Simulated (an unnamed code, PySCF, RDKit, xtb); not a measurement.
**Which structure has the formula Si2H3ClO?**

Given the formula Si2H3ClO and nothing else, which arrangement of the atoms is the most stable in the gas at 298.15 K, and what are its properties?

The funnel: GFN2-xTB relaxations, single points with a density functional, relaxations at r2SCAN-D4/def2-SVP, harmonic vibrations, and a last energy at a higher level. All values are calculated.

7 further runs of the same task are left out: 7 set aside as unsound or not needed.

### 1 Possible bonding patterns

All bonding patterns within simple valence rules are listed by program: one Lewis structure each, at most two rings and one unusual centre or charged pair. O–O, O–halogen and N–halogen bonds and N–N–N chains are not drawn. That gives 23 candidates.

c021 O[Si][SiH2]Cl; c023 O[Si](=[SiH2])Cl; c028 O[Si@H]([SiH])Cl; c164 O=[Si@H-]([SiH2+])Cl; c191 O[SiH2][Si]Cl (triplet); c212 O/[SiH]=[SiH]/Cl; c244 O[Si@H]([SiH])Cl (triplet); c297 Cl[Si-]1[OH+][SiH2]1; c386 O=[Si]([SiH3])Cl; c391 [SiH2-]/[O+]=[SiH]/Cl; c407 Cl[Si@@H]1[OH+][SiH-]1; c428 [SiH2-]/[O+]=[SiH]\Cl; c433 [SiH3]O[Si]Cl; c473 O[SiH2][Si]Cl; c515 [OH2+]/[Si-]=[SiH]/Cl; c553 O/[SiH]=[SiH]\Cl; c630 [OH2+]/[Si-]=[SiH]\Cl; c835 [SiH3]O[Si]Cl (triplet); c882 Cl[Si@@H]1O[SiH2]1; c900 O[Si][SiH2]Cl (triplet); c901 [SiH]O[SiH2]Cl; c925 [SiH]O[SiH2]Cl (triplet); c937 O=[SiH][SiH2]Cl.

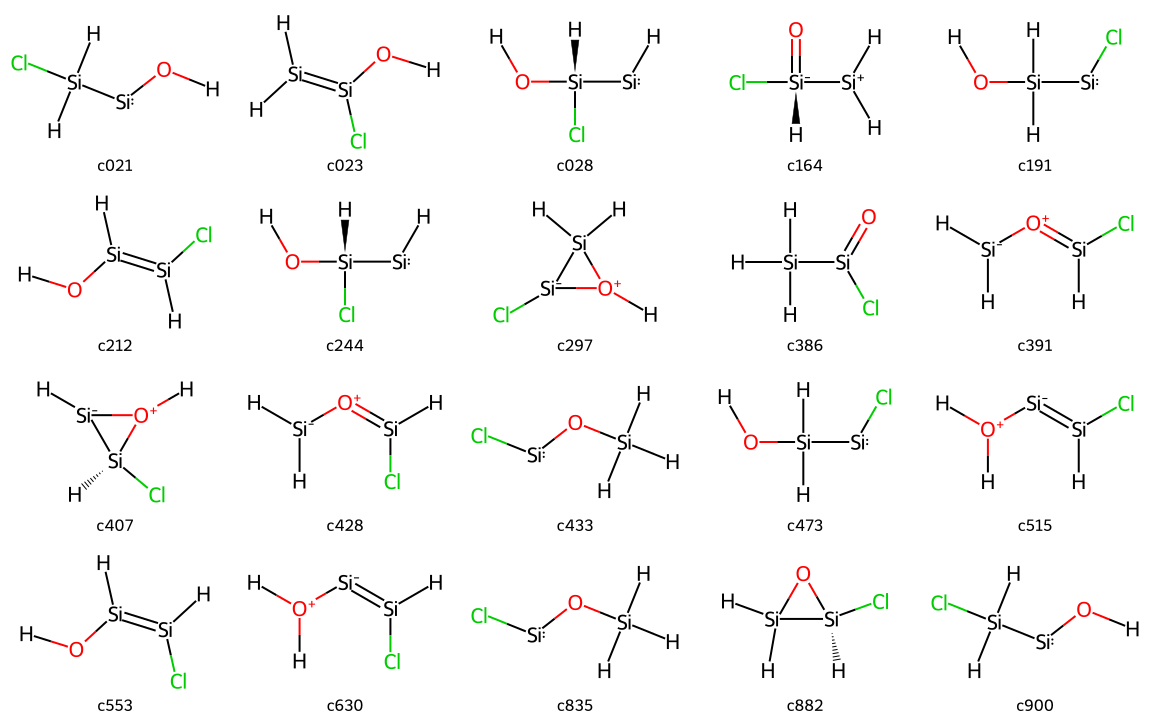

Structural formulas of the candidates (the first 20).

Candidates are built by distance geometry, with a force field where one applies, in up to four conformers (letters a to d). 15 starts with atoms placed at random are added, to find patterns that the rules miss.

### 2 First filter: tight binding

All 49 starts are relaxed the same way. One of them, c644 (atoms placed at random), in full:

start.xyz reads:

```xyz
7
c644
Cl    -0.284320    -0.419580    -1.550280
O      0.815200     1.438180     1.525390
Si    -0.308660     0.352370     0.092540
Si     1.399490    -1.507540     0.716440
H     -1.250620     0.177010     1.630050
H      0.240550    -2.081420    -0.154720
H      0.132410    -1.330390     1.603530
```

On the command line:

```sh
xtb start.xyz --gfn 2 --opt
```

Output (excerpt; [...] marks lines left out):

```text
* xtb version 6.7.1
[...]
          :  # basis functions                  37          :
[...]
          :  # electrons                        24          :
[...]
          :  Hamiltonian                  GFN2-xTB          :
[...]
          :  net charge                          0          :
          :  unpaired electrons                  0          :
[...]
   *** convergence criteria satisfied after 22 iterations ***
[...]
   *** GEOMETRY OPTIMIZATION CONVERGED AFTER 34 ITERATIONS ***
[...]
   *** convergence criteria satisfied after 3 iterations ***
[...]
         ::                     SUMMARY                     ::
         :::::::::::::::::::::::::::::::::::::::::::::::::::::
         :: total energy             -13.657159295347 Eh    ::
         :: gradient norm              0.000850769342 Eh/a0 ::
         :: HOMO-LUMO gap              1.961475330025 eV    ::
         ::.................................................::
         :: SCC energy               -13.724563097033 Eh    ::
         :: -> isotropic ES            0.071033640175 Eh    ::
         :: -> anisotropic ES         -0.001426406949 Eh    ::
         :: -> anisotropic XC         -0.020670345519 Eh    ::
         :: -> dispersion             -0.005246784436 Eh    ::
         :: repulsion energy           0.067403801686 Eh    ::
         :: add. restraining           0.000000000000 Eh    ::
         :: total charge               0.000000000000 e     ::
         :::::::::::::::::::::::::::::::::::::::::::::::::::::
[...]
        12        2.0000           -0.3938638             -10.7176 (HOMO)
        13                         -0.3217809              -8.7561 (LUMO)
[...]
     #   Z          covCN         q      C6AA      α(0)
     1  17 Cl       0.828    -0.418   112.748    16.244
     2   8 O        0.771    -0.439    22.526     6.361
     3  14 Si       3.399     0.453   108.164    20.479
     4  14 Si       2.768     0.489   175.014    29.049
     5   1 H        0.919    -0.047     4.018     3.135
     6   1 H        0.916    -0.016     3.352     2.864
     7   1 H        0.914    -0.022     3.469     2.913
[...]
     #   Z sym  total        # sym  WBO       # sym  WBO       # sym  WBO
 ---------------------------------------------------------------------------
     1  17 Cl   0.965 --     3 Si   0.749     4 Si   0.117
     2   8 O    2.245 --     3 Si   2.092
     3  14 Si   4.417 --     2 O    2.092     5 H    0.852     1 Cl   0.749
                             4 Si   0.655
     4  14 Si   2.743 --     6 H    0.936     7 H    0.929     3 Si   0.655
                             1 Cl   0.117
     5   1 H    0.998 --     3 Si   0.852
     6   1 H    1.000 --     4 Si   0.936
     7   1 H    1.000 --     4 Si   0.929
 ---------------------------------------------------------------------------
[...]
molecular dipole:
                 x           y           z       tot (Debye)
 q only:       -0.472      -2.358       1.380
   full:       -0.731      -2.083       0.557       5.787
molecular quadrupole (traceless):
[...]
          | TOTAL ENERGY              -13.657159295347 Eh   |
          | GRADIENT NORM               0.000850769342 Eh/α |
          | HOMO-LUMO GAP               1.961475330025 eV   |
           -------------------------------------------------
[...]
```

### 3 Distinct minima at GFN2-xTB

49 of the 49 relaxations converged; 12 ended on a minimum already found. 37 distinct structures remain, the lowest 22 here:

```tsv
label	start	SMILES after	spin	energy (kcal/mol)	note
c433a	drawn	[SiH3]O[Si]Cl	singlet	0.0	
c901a	drawn	[SiH]O[SiH2]Cl	singlet	9.0	
c391a	drawn	[SiH]O[SiH2]Cl	singlet	9.2	bonds changed
c901b	drawn	[SiH]O[SiH2]Cl	singlet	9.2	
c937a	drawn	O=[SiH][SiH2]Cl	singlet	13.0	
c386a	drawn	O=[Si]([SiH3])Cl	singlet	15.4	
c882a	drawn	Cl[Si@@H]1O[SiH2]1	singlet	32.7	
c644	random	[O][SiH]([SiH2])[Cl] ‡	singlet	40.3	
c164a	drawn	[O][SiH]([SiH2])[Cl] ‡	singlet	40.4	
c389	random and drawn	O[Si][SiH2]Cl	singlet	43.0	
c473b	drawn	O[SiH2][Si]Cl	singlet	43.0	
c021b	drawn	O[Si][SiH2]Cl	singlet	43.1	
c310	random	O[Si][SiH2]Cl	singlet	46.0	
c407a	drawn	O[Si@H]([SiH])Cl	singlet	48.4	bonds changed
c028a	drawn	O[Si@H]([SiH])Cl	singlet	48.4	
c212a	drawn	O/[SiH]=[SiH]/Cl	singlet	48.9	
c601	random	O/[SiH]=[SiH]/Cl	singlet	48.9	
c949	random	O/[SiH]=[SiH]/Cl	singlet	49.2	
c611	random	O/[SiH]=[SiH]/Cl	singlet	52.4	
c864	random and drawn	O[Si](=[SiH2])Cl	singlet	54.2	
c547	random	[H][H].[O][SiH][Si][Cl] ‡	singlet	58.2	fell apart
c925b	drawn	[SiH]O[SiH2]Cl	triplet	63.1
```

‡ marks the bonded skeleton alone, with all bonds drawn single: no Lewis structure was assigned that passes a check against the bond lengths.

GFN2-xTB has no spin polarisation, so it can't rank spin states and is rough for open shells.

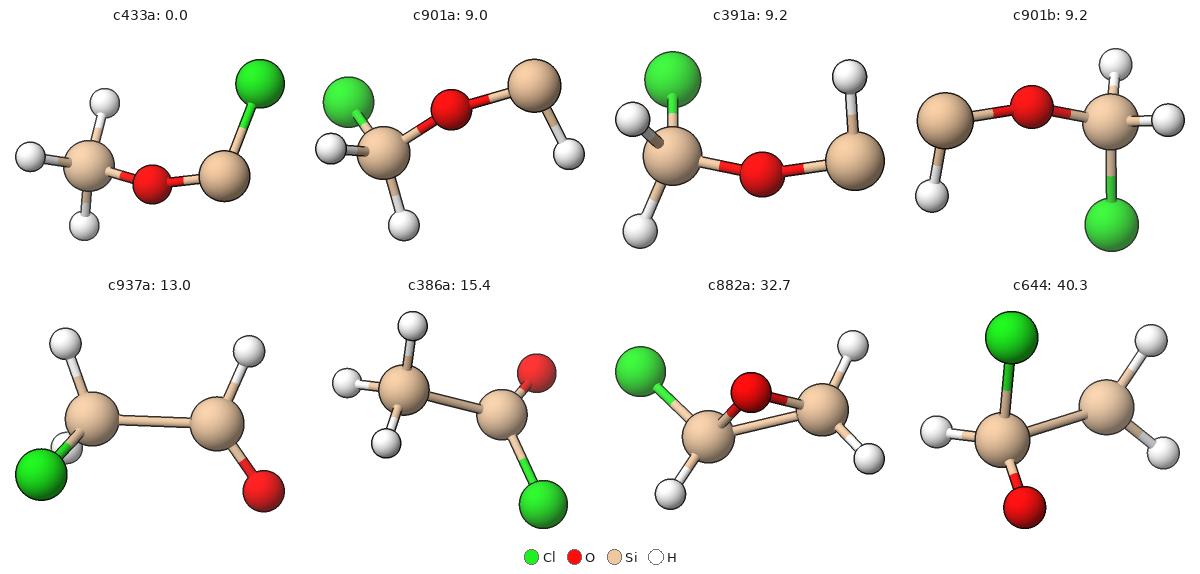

The 8 lowest minima that did not fall apart, with their GFN2-xTB energies in kcal/mol.

### 4 Screening with a density functional

A choice of the minima (the low ones first, few conformers of a pattern, up to a cap) and the lowest that fell apart get a single point at r2SCAN-D4/def2-SVP on the tight-binding geometry, and one at HF/STO-3G for comparison. The lowest singlets are also tried as triplets at the same geometry (label ending in t). Within 30 kcal/mol but not screened, among others: c901b. The first, c433a:

input.yaml reads:

```yaml
crystal:
  periodic: [false, false, false]
  atoms:
    - {symbol: Cl, position_ang: [-3.724554, -1.373993, 0.883837]}
    - {symbol: O, position_ang: [-1.561979, -0.478071, -0.781839]}
    - {symbol: Si, position_ang: [-0.471828, 0.463307, -0.018339]}
    - {symbol: Si, position_ang: [-2.874099, -1.390065, -0.995164]}
    - {symbol: H, position_ang: [-0.592766, 1.757149, -0.683300]}
    - {symbol: H, position_ang: [0.797771, -0.218693, -0.248778]}
    - {symbol: H, position_ang: [-0.801201, 0.545180, 1.403350]}
basis:
  gaussian: {orbitals: def2-SVP}
hamiltonian: {xc: r2scan, dispersion: d4}
scf: {lower_state_search: off}
output: {orbitals: {seedname: orbitals}}
```

On the command line:

```sh
dft run input.yaml --threads 2 --pin off --max-ram 4350MiB --events-out events.jsonl --progress --plain --runs-dir runs
```

Output (excerpt; [...] marks lines left out):

```text
Warning: RAYON_NUM_THREADS=2 ignored (pool sized by the plan → 2); use --threads N
Functional definition: r2SCAN
  name "r2SCAN"
[...]
904 factors; their error is unknown
[...]
mean field -30362.23862400 eV, -1115.7916891674 hartree, gradient 3.4e-6 eV, S^2 0.000000; 0 other end points of the search recorded, 0 dependent functions left out
reference -30362.23863356 eV, -1115.7916895186 hartree; 28, 28 occupied and 55, 55 virtual orbitals, 904 factors
Total energy: -30362.28308594 eV, -1115.7933231138 hartree
Checks for a lower state left out: stability, starts, cluster_reference, orbital_swaps, neighbouring_geometries, increment
```

Run time: 0.64 s. Hardware: 2 threads of Intel Xeon Gold 6455B (Sapphire Rapids), shared host.

Relative energies in kcal/mol, each column from its lowest structure that stays in one piece:

```tsv
label	SMILES	spin	GFN2-xTB	HF/STO-3G	r2SCAN-D4/def2-SVP
c433a	[SiH3]O[Si]Cl	singlet	0.0	0.0	0.0
c901a	[SiH]O[SiH2]Cl	singlet	9.0	25.1	15.5
c391a	[SiH]O[SiH2]Cl	singlet	9.2	25.0	15.7
c386a	O=[Si]([SiH3])Cl	singlet	15.4	52.8	28.2
c937a	O=[SiH][SiH2]Cl	singlet	13.0	62.7	40.1
c901at	[SiH]O[SiH2]Cl	triplet	–	–	48.5
c433at	[SiH3]O[Si]Cl	triplet	–	–	57.5
c547	[H][H].[O][SiH][Si][Cl] ‡	singlet	58.2	135.7	92.7
```

‡ marks the bonded skeleton alone, with all bonds drawn single: no Lewis structure was assigned that passes a check against the bond lengths.

Measured from c433a, GFN2-xTB misplaces c937a by 27 kcal/mol against r2SCAN-D4/def2-SVP, so minima dropped on its energies alone could hide the lowest isomer.

### 5 Refinement at r2SCAN-D4/def2-SVP

3 candidates are relaxed at r2SCAN-D4/def2-SVP (chosen among the lowest in one piece). The first, c433a:

input.yaml, as its differences from that of step 4:

```diff
@@ -12,4 +12,4 @@
   gaussian: {orbitals: def2-SVP}
-hamiltonian: {xc: r2scan, dispersion: d4}
+relax: {f_tol: 0.003}
 scf: {lower_state_search: off}
-output: {orbitals: {seedname: orbitals}}
+hamiltonian: {xc: {name: r2SCAN}, dispersion: d4}
```

On the command line:

```sh
dft run input.yaml --threads 2 --pin off --max-ram 4350MiB --events-out events.jsonl --progress --plain --runs-dir runs
```

Output (excerpt; [...] marks lines left out):

```text
Warning: RAYON_NUM_THREADS=2 ignored (pool sized by the plan → 2); use --threads N
[...]
[... 2 set-up lines as earlier in the session ...]
[...]
904 factors; their error is unknown
[...]
mean field -30362.23862397 eV, -1115.7916891665 hartree, gradient 8.3e-7 eV, S^2 0.000000; 0 other end points of the search recorded, 0 dependent functions left out
[...]
reference -30362.23863353 eV, -1115.7916895178 hartree; 28, 28 occupied and 55, 55 virtual orbitals, 904 factors
relax step   1: F+E_penalty+E_count = -30362.28307636 eV  Δ(F+E_penalty+E_count) = +0.000e0 eV  max|allowed force component| = 1.205e0 eV/Å  Δτ_max = 0.0000 Å  (16 SCF iters, accepted)
[...]
relax step   7: F+E_penalty+E_count = -30362.45544142 eV  Δ(F+E_penalty+E_count) = -1.458e-3 eV  max|allowed force component| = 5.956e-2 eV/Å  Δτ_max = 0.0153 Å  (21 SCF iters, accepted)
[...]
relax step  24: F+E_penalty+E_count = -30362.48265769 eV  Δ(F+E_penalty+E_count) = -6.068e-6 eV  max|allowed force component| = 4.661e-4 eV/Å  Δτ_max = 0.0019 Å  (13 SCF iters, accepted)
Total energy: -30362.48266711 eV, -1115.8006575863 hartree
Atom 0 at    -3.893250    -0.468880     0.553459 Å, force     0.000100    -0.000058    -0.000208 eV/Å
Atom 1 at    -1.323995    -0.921910    -0.775606 Å, force     0.000466    -0.000089     0.000216 eV/Å
Atom 2 at    -0.487894     0.322700     0.001297 Å, force    -0.000370     0.000168     0.000320 eV/Å
Atom 3 at    -2.809242    -1.644712    -0.862292 Å, force    -0.000374     0.000113    -0.000058 eV/Å
Atom 4 at    -1.131801     1.628593    -0.310438 Å, force    -0.000070    -0.000124     0.000100 eV/Å
Atom 5 at     0.905301     0.305004    -0.517702 Å, force     0.000077    -0.000105    -0.000250 eV/Å
Atom 6 at    -0.487775     0.084018     1.471050 Å, force     0.000171     0.000095    -0.000119 eV/Å
Dipole moment:     0.240412     0.038313    -0.054191 e Å
Checks for a lower state left out: stability, starts, cluster_reference, orbital_swaps, neighbouring_geometries, increment
```

It took 19 s on 2 threads of Intel Xeon Gold 6455B (Sapphire Rapids), shared host.

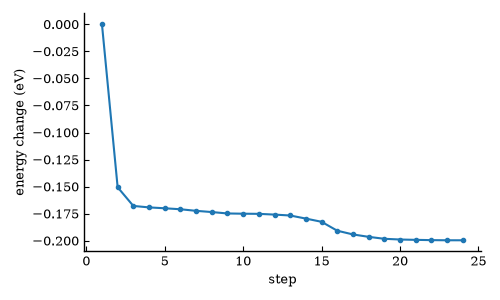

Energy along the run, all evaluated steps.

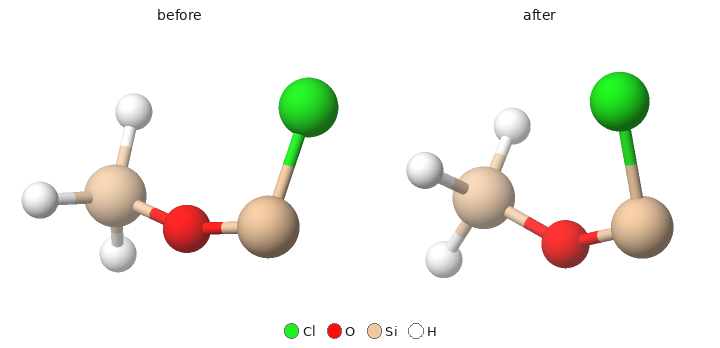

Before and after, at one scale.

After the run. Bond lengths: O2–Si3 1.689 Å, Cl1–Si4 2.136 Å, O2–Si4 1.654 Å, Si3–H5 1.489 Å, Si3–H6 1.487 Å, Si3–H7 1.489 Å. Angles: Si3–O2–Si4 142.3°, Cl1–Si4–O2 100.4°, O2–Si3–H5 109.6°, O2–Si3–H6 107.1°, O2–Si3–H7 109.6°, H5–Si3–H6 110.0°, H5–Si3–H7 110.3°, H6–Si3–H7 110.0°.

### 6 The relaxed candidates

```tsv
label	spin	r2SCAN-D4/def2-SVP (kcal/mol)	r2SCAN-D4/def2-SVP, relaxed (kcal/mol)	time
c433a	singlet	0.0	0.0	19 s
c391a	singlet	15.7	15.4	19 s
c901a	singlet	15.5	16.0	16 s
```

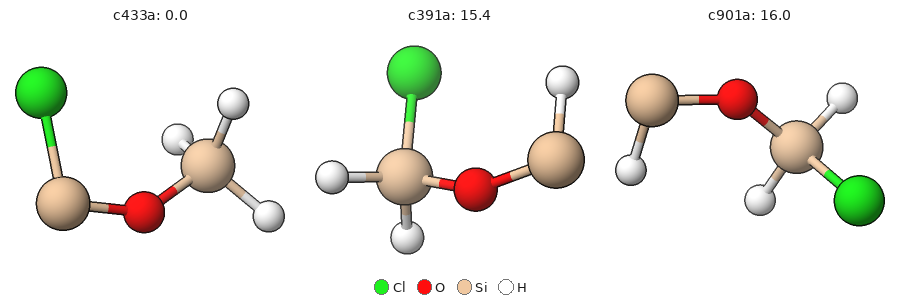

The relaxed structures, with energies at r2SCAN-D4/def2-SVP in kcal/mol.

### 7 Are they minima? Harmonic frequencies

The lowest few in one piece go on as finalists. Harmonic vibrations at r2SCAN-D4/def2-SVP test each finalist and give the zero-point energy and the thermal terms. The first, c433a:

input.yaml reads:

```yaml
crystal:
  periodic: [false, false, false]
  atoms:
    - {symbol: Cl, position_ang: [-3.893250, -0.468880, 0.553459]}
    - {symbol: O, position_ang: [-1.323995, -0.921910, -0.775606]}
    - {symbol: Si, position_ang: [-0.487894, 0.322700, 0.001297]}
    - {symbol: Si, position_ang: [-2.809242, -1.644712, -0.862292]}
    - {symbol: H, position_ang: [-1.131801, 1.628593, -0.310438]}
    - {symbol: H, position_ang: [0.905301, 0.305004, -0.517702]}
    - {symbol: H, position_ang: [-0.487775, 0.084018, 1.471050]}
basis:
  gaussian: {orbitals: def2-SVP}
hamiltonian: {xc: {name: r2SCAN}, dispersion: d4}
scf: {lower_state_search: off}
phonons: {}
```

On the command line:

```sh
dft run input.yaml --threads 2 --pin off --max-ram 4350MiB --events-out events.jsonl --progress --plain --runs-dir runs
```

Output (excerpt; [...] marks lines left out):

```text
Warning: RAYON_NUM_THREADS=2 ignored (pool sized by the plan → 2); use --threads N
[... 2 set-up lines as earlier in the session ...]
[...]
904 factors; their error is unknown
[...]
mean field -30362.43748974 eV, -1115.7989973486 hartree, gradient 1.6e-6 eV, S^2 0.000000; 0 other end points of the search recorded, 0 dependent functions left out
[...]
reference -30362.43749916 eV, -1115.7989976949 hartree; 28, 28 occupied and 55, 55 virtual orbitals, 904 factors
[...]
904 factors; their error is unknown
mean field -30362.43746637 eV, -1115.7989964899 hartree, gradient 2.5e-6 eV, S^2 0.000000; 0 other end points of the search recorded, 0 dependent functions left out
[...]
reference -30362.43747579 eV, -1115.7989968362 hartree; 28, 28 occupied and 55, 55 virtual orbitals, 904 factors
[...]
904 factors; their error is unknown
[...]
Total energy: -30362.48263264 eV, -1115.8006563196 hartree
Atom 0 at    -3.893250    -0.468880     0.553459 Å, force    -0.000452    -0.000040    -0.000007 eV/Å
Atom 1 at    -1.323995    -0.921910    -0.775606 Å, force    -0.000079    -0.000730    -0.000425 eV/Å
Atom 2 at    -0.487894     0.322700     0.001297 Å, force     0.000106     0.000736     0.000834 eV/Å
Atom 3 at    -2.809242    -1.644712    -0.862292 Å, force     0.000465     0.000580     0.000207 eV/Å
Atom 4 at    -1.131801     1.628593    -0.310438 Å, force    -0.000072    -0.000376    -0.000006 eV/Å
Atom 5 at     0.905301     0.305004    -0.517702 Å, force    -0.000023    -0.000148    -0.000270 eV/Å
Atom 6 at    -0.487775     0.084018     1.471050 Å, force     0.000055    -0.000023    -0.000333 eV/Å
Dipole moment:     0.240418     0.038309    -0.054192 e Å
Vibrations: 80.31 98.79 137.17 297.33 481.45 605.07 717.03 727.76 943.32 953.94 955.59 1044.00 2245.83 2253.45 2262.51 cm⁻¹, zero-point energy 0.855710 eV
Checks for a lower state left out: stability, starts, cluster_reference, orbital_swaps, neighbouring_geometries, increment
```

Run time: 28 s. Hardware: 2 threads of Intel Xeon Gold 6455B (Sapphire Rapids), shared host.

### 8 Zero-point energy and free-energy terms

At 298.15 K and 1 atm, ideal gas, rigid rotor and harmonic oscillator:

```tsv
label	SMILES	spin	point group	lowest mode (cm⁻¹)	zero-point (kcal/mol)	G − E (kcal/mol)
c433a	[SiH3]O[Si]Cl	singlet	Cs	80	19.7	0.1
c391a	[SiH]O[SiH2]Cl	singlet	Cs	82	19.2	-0.4
c901a	[SiH]O[SiH2]Cl	singlet	C1	31	19.2	-1.2
```

Chiral structures get −RT ln 2 for their mirror image.

### 9 Last filter: a higher level

Single points at CCSD(T)/def2-TZVP on the refined geometries decide the order.

c433a, CCSD(T)/def2-TZVP:

input.yaml, as its differences from that of step 7:

```diff
@@ -11,5 +11,6 @@
 basis:
-  gaussian: {orbitals: def2-SVP}
-hamiltonian: {xc: {name: r2SCAN}, dispersion: d4}
-scf: {lower_state_search: off}
-phonons: {}
+  gaussian:
+    orbitals: def2-TZVP
+correlation:
+  method: ccsd_t
+  frozen_orbitals: {H: 0, Si: 5, O: 1, Cl: 5}
```

On the command line:

```sh
dft run input.yaml --threads 2 --pin off --max-ram 4350MiB --events-out events.jsonl --progress --plain --runs-dir runs
```

Output (excerpt; [...] marks lines left out):

```text
Warning: RAYON_NUM_THREADS=2 ignored (pool sized by the plan → 2); use --threads N
Functional definition: HF
  name "HF"
[...]
1002 factors; integrals over basis functions are off by at most 1.2e-3 eV
[...]
mean field -30317.76039326 eV, -1114.1571443362 hartree, gradient 7.7e-6 eV, S^2 0.000000; 0 other end points of the search recorded, 0 dependent functions left out
16 core orbitals not correlated: weight in the atoms' cores, before any rotation towards them, 1.000 or more for the frozen orbitals, at most 0.000 for the correlated occupied ones
reference -30317.76039326 eV, -1114.1571443362 hartree; 12, 12 occupied and 132, 132 virtual orbitals, 1002 factors
second order -17.17281955 eV of doubles, -0.00000000 eV of singles
cycle   1  -17.81531318 eV  change   -6.4e-1 eV  update   1.1e-1
[...]
cycle   9  -18.44207449 eV  change   -2.8e-5 eV  update   2.4e-5
perturbative correction -0.74749173 eV, -0.0274698142 hartree
Total energy: -30336.94995948 eV, -1114.8623478876 hartree
```

Run time: 11 s. Hardware: 2 threads of Intel Xeon Gold 6455B (Sapphire Rapids), shared host; peak memory 1.1 GiB.

### 10 c391a at CCSD(T)/def2-TZVP

input.yaml reads:

```yaml
crystal:
  periodic: [false, false, false]
  atoms:
    - symbol: Cl
      position_ang: [-2.913464, 0.192209, 0.023655]
    - symbol: O
      position_ang: [0.106956, 0.750139, 0.046757]
    - symbol: Si
      position_ang: [-1.095079, 0.127128, 1.003814]
    - symbol: Si
      position_ang: [0.632434, 1.443024, -1.386617]
    - symbol: H
      position_ang: [-1.196098, 0.952408, 2.231651]
    - symbol: H
      position_ang: [-0.774998, -1.289897, 1.301250]
    - symbol: H
      position_ang: [-0.740711, 1.481016, -2.104494]
basis:
  gaussian: {orbitals: def2-TZVP}
correlation: {method: ccsd_t, frozen_orbitals: {H: 0, Si: 5, O: 1, Cl: 5}}
```

On the command line:

```sh
dft run input.yaml --threads 2 --pin off --max-ram 4350MiB --events-out events.jsonl --progress --plain --runs-dir runs
```

Output (excerpt; [...] marks lines left out):

```text
Warning: RAYON_NUM_THREADS=2 ignored (pool sized by the plan → 2); use --threads N
[... 2 set-up lines as earlier in the session ...]
[...]
1006 factors; integrals over basis functions are off by at most 1.0e-3 eV
[...]
mean field -30317.24635753 eV, -1114.1382538716 hartree, gradient 6.8e-6 eV, S^2 0.000000; 0 other end points of the search recorded, 0 dependent functions left out; unrestricted orbitals would lower it
16 core orbitals not correlated: weight in the atoms' cores, before any rotation towards them, 1.000 or more for the frozen orbitals, at most 0.000 for the correlated occupied ones
reference -30317.24635753 eV, -1114.1382538716 hartree; 12, 12 occupied and 132, 132 virtual orbitals, 1006 factors
second order -17.06558177 eV of doubles, -0.00000000 eV of singles
cycle   1  -17.76160648 eV  change   -7.0e-1 eV  update   1.1e-1
[...]
cycle  10  -18.39520875 eV  change    2.3e-5 eV  update   1.2e-5
perturbative correction -0.71939041 eV, -0.0264371100 hartree
Total energy: -30336.36095669 eV, -1114.8407024344 hartree
```

Wall time 11 s (2 threads of Intel Xeon Gold 6455B (Sapphire Rapids), shared host); peak memory 1.1 GiB.

For c391a, c901a the log finds that unrestricted Hartree-Fock orbitals lie lower, a sign to watch the closed-shell reference there.

[end of part 1 of 2]
